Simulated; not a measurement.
# Scatterers in a linear Ag chain, part 6 of 6

Wanted: T(E), conductance and thermopower of the chain with each of a few defects.

DFT LDA, plane waves, PAW; relaxation of a chain's period (the session's first sound run).

So far, transmission at the energy nearest the Fermi level, one spin: step 5 (the open system, 14 atoms, defect SS set into the chain) 0.466; step 8 (the open system, 14 atoms, defect CO placed at the side, bridge site) 0.218; step 11 (the open system, 12 atoms, defect one Ag replaced by K) 0.409.

### 13. A varied input: output.transmission.reduced_basis = false

This step: DFT LDA, plane waves, PAW; transmission of a junction in a chain; changed: output.transmission.reduced_basis = false.

System of this step: linear Ag chain, SS set into the chain. The cell holds 14 atoms: 12 Ag and 2 S. Its edges and angles: a = 7.500 Å, b = 7.500 Å, c = 34.581 Å, α = 90.0°, β = 90.0°, γ = 90.0°. Regions: held atoms, 7 atoms (7 Ag); free atoms, 7 atoms (5 Ag and 2 S). Vacuum lies along a and b. The structure's axis is c.

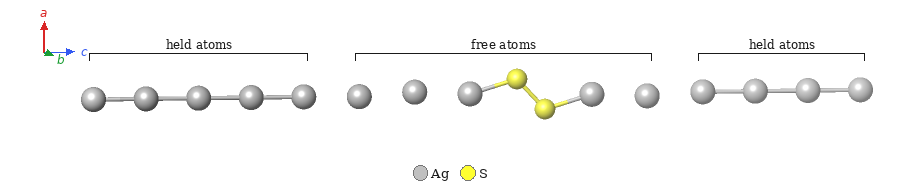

The cell of this step (silver light grey, sulfur yellow). Some periodic images of atoms are drawn too.

The atoms of the transmission run (SS set into the chain) are kept and the input is varied, to see whether the result depends on it. The ELF is not written this time.

The input, input.yaml:

```yaml
crystal:
  lattice:
    - [7.5, 0.0, 0.0]
    - [0.0, 7.5, 0.0]
    - [0.0, 0.0, 34.5814161237]
  atoms:
    - { symbol: Ag, position: [0.5, 0.5, 0.0] }
    - { symbol: Ag, position: [0.5, 0.5, 0.073566527] }
    - { symbol: Ag, position: [0.5, 0.5, 0.147133054] }
    - { symbol: Ag, position: [0.5, 0.5, 0.22069958] }
    - { symbol: Ag, position: [0.496981442, 0.5, 0.2984614658] }
    - { symbol: Ag, position: [0.5211286451, 0.5, 0.376067499] }
    - { symbol: Ag, position: [0.5055661341, 0.5, 0.4534959076] }
    - { symbol: Ag, position: [0.4932613306, 0.5, 0.6240267421] }
    - { symbol: Ag, position: [0.4787916206, 0.5, 0.7013993447] }
    - { symbol: Ag, position: [0.5, 0.5, 0.77930042] }
    - { symbol: Ag, position: [0.5, 0.5, 0.852866946] }
    - { symbol: Ag, position: [0.5, 0.5, 0.926433473] }
    - { symbol: S, position: [0.5964746911, 0.5, 0.5191424271] }
    - { symbol: S, position: [0.4029330019, 0.5, 0.5583215794] }
kpoints:
  mp_grid: { grid: [1, 1, 4] }
scf:
  occupations: { method: fermi_dirac, width: 0.05 }
hamiltonian:
  xc: lda
output:
  transmission:
    e_range: [-2, 2]
    de: 0.035
    kmesh: [1, 1]
    reduced_basis: false
    leads: [[11, 0]]
  dos: { projected: true, e_range: [-4, 3] }
  write_potential: true
  write_density: true
  volumetric_format: npy
```

Started as:

```console
$ dft run input.yaml --threads 4 --pin off --max-ram 8192MiB --backend cpu --events-out ev --progress --plain --runs-dir out
```

Numbers of over 12 decimals in the logs are rounded to 6 here.

What it wrote:

```text
[...]
Crystal: 14 atoms, lattice volume = 1945.205 Å³
Basis set: ecut = 420 eV, 38051 PW (Γ)
Bands: 144, of which v1, the nominal top of the filled ones, is band 120 counted from 1 (119 counted from 0)
Symmetry: 2 space group operations
[...]
k-points: 3 of 4 (time reversal used)
[...]
SCF iter   1: F=—  HF=-91212.092327 eV  |F-HF|=—  |Δ(HF+E_count)|=         —  Δρ=5.90e-3  dr2=3.24e0  ethr=1.77e-3  ⟨swp⟩=8.7  Hψ=1993  notcnv=0  defer=9
[...]
SCF iter  16: F=-91211.939139 eV  HF=-91211.939140 eV  |F-HF|=4.42e-8  |Δ(HF+E_count)|=   2.55e-8  Δρ=1.22e-6  dr2=5.63e-8  ethr=4.17e-11  ⟨swp⟩=14.7  Hψ=1578  notcnv=0
SCF 1 converged in 16 iterations: F = -91211.939139 eV  dr2 = 5.63e-8
[...]
transmission: 12 of 44 steps passed
transmission: 20 of 44 steps passed
[...]
transmission: 44 of 44 steps passed
[...]
SCF converged after 16 iterations
Free energy (F): -91211.939139 eV
[...]
Internal energy: -91211.813924 eV  (E = F + TS)
E sigma→0 (E₀):  -91211.876532 eV
Entropy (-TS):   -0.125216 eV (-8.944 meV/atom)
Fermi energy:    -2.978253 eV
[...]
--- Band table (eV) ---
  k-point 0: bands = [... 116 lower, -3.6905, -3.6549, -3.2175, -3.0573, -2.9890, -2.4341, -1.9995, -1.1399, ... 20 higher]
  k-point 1: bands = [... 116 lower, -3.7640, -3.5701, -3.3040, -2.9890, -2.9634, -2.5158, -1.9194, -1.2115, ... 20 higher]
  k-point 2: bands = [... 116 lower, -3.8321, -3.4920, -3.3921, -2.9890, -2.8763, -2.6041, -1.8419, -1.2854, ... 20 higher]
--- Transmission ---
  basis      : 497 plane waves across, 44 finite elements along
  points     : 1, standing for a mesh of 1 x 1
[...]
filled         : 0.9 meV under the level at which it is neutral
    channels       : 1.000000e0 a spin
[...]
junction   : crystal 0 to crystal 0, 0.57 to 32.61 Å
    transmission   : 4.663963e-1 a spin
    conductance    : 6.3819e13 S/m² at 300 K (6.3768e13 on every other energy)
[...]
resistance     : 8.4097e-3 Ω µm² beyond half of each lead's own
```

The job ended after 6.8 min (4 threads of Arm Neoverse V2, shared host; peak memory 3.7 GiB; 26 min of CPU time).

Numbers from this step:

```
energy at zero smearing                                      : -91211.8765 eV
transmission at the energy nearest the Fermi level, one spin : 0.4664
step of the lead's Hamiltonian                               : 22.5 meV
conductance of the junction                                  : 0.4633 G₀
```

Table of transmission, one spin by energy, zero at the Fermi level:

| energy (eV) | transmission, one spin |
| --- | --- |
| -2.0000 | 0.368 |
| -1.7550 | 0.00778 |
| -1.5100 | 1.1e-5 |
| -1.2650 | 0 |
| -0.9850 | 0.299 |
| -0.8100 | 0.974 |
| -0.7400 | 0.955 |
| -0.4950 | 0.711 |
| -0.2500 | 0.589 |
| -0.0050 | 0.466 |
| 0.2400 | 0.331 |
| 0.4850 | 0.232 |
| 0.7650 | 0.167 |
| 1.0100 | 0.137 |
| 1.2550 | 0.118 |
| 1.5000 | 0.105 |
| 1.7450 | 0.0933 |

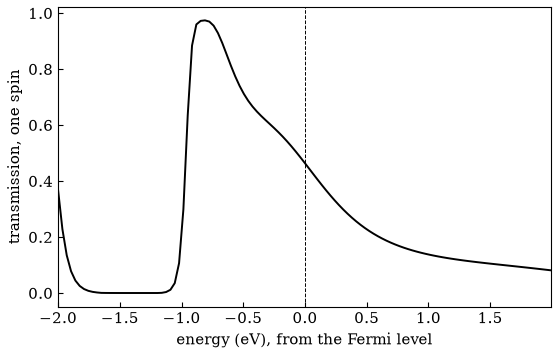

Transmission, one spin against energy.

Open channels of the lead, one spin against energy, zero at the Fermi level:

| energy (eV) | open channels of the lead, one spin |
| --- | --- |
| -2.000 | 3 |
| -1.510 | 1 |
| -0.985 | 1 |
| -0.495 | 1 |
| -0.005 | 1 |
| 0.485 | 1 |
| 1.010 | 1 |
| 1.500 | 1 |

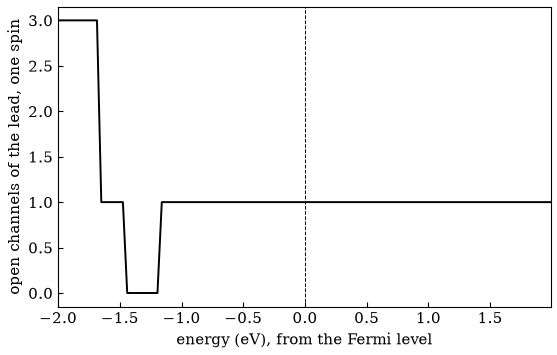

Open channels of the lead, one spin against energy.

It took 6.8 min against 72 s for the run it varies, and the conductance is 0.463 G₀ against 0.463 G₀.

The transmission at the energy nearest the Fermi level, one spin, channels at the energy nearest the Fermi level, one spin, step of the lead's Hamiltonian and conductance of the junction stay within 0.2 % plus 0.001 of the run it varies.

### 14. What came out

```yaml
conductance_of_the_perfect_wire: 1.000 G₀
conductance_ss_set_into_the_chain: 0.463 G₀
thermopower_ss_set_into_the_chain: 8.91 μV/K
conductance_co_placed_at_the_side_bridge_site: 0.218 G₀
thermopower_co_placed_at_the_side_bridge_site: -0.788 μV/K
conductance_one_ag_replaced_by_k: 0.408 G₀
thermopower_one_ag_replaced_by_k: -1.96 μV/K
```

What this shows: The lowest conductance comes with CO placed at the side, bridge site (0.218 G₀) and the highest with SS set into the chain (0.463 G₀). With SS set into the chain, 46 % of the conductance of that run's own lead (1.000 G₀) is left. With CO placed at the side, bridge site, 22 % of the conductance of that run's own lead (1.000 G₀) is left, so it blocks most of the current. With one Ag replaced by K, 41 % of the conductance of that run's own lead (1.000 G₀) is left. Transport is coherent and elastic here: the atoms are frozen, so scattering by vibrations plays no part. With CO placed at the side, bridge site several atoms of the wire itself moved far in the relaxation, so the changed stretch between the held leads may scatter as well as the defect. Adsorbates are named by the site where they were placed; the distances after each relaxation show where they ended. The free region is short: held atoms still bear up to 0.6 eV/Å after a relaxation, and in that cell it isn't centred on the defect. In 2 runs the program finds the step of the lead's Hamiltonian too large, so longer leads may change the transmission. The program marked the mesh across the current as unconverged: one point across may be too few, as where atoms come near their images or a face has no vacuum. The lead's cell of one atom keeps the chain straight and evenly spaced; a zigzag or dimerised form may lie lower.

[Logs are printed without paths, hosts, clocks, repeated set-up lines and the standing remarks that a program may print on its own settings, such as how far it seeks lower states.]

[Hosts, paths, dates, database ids (printed as entryN), source tags and the programs' standing remarks are cut or masked in the printed files.]
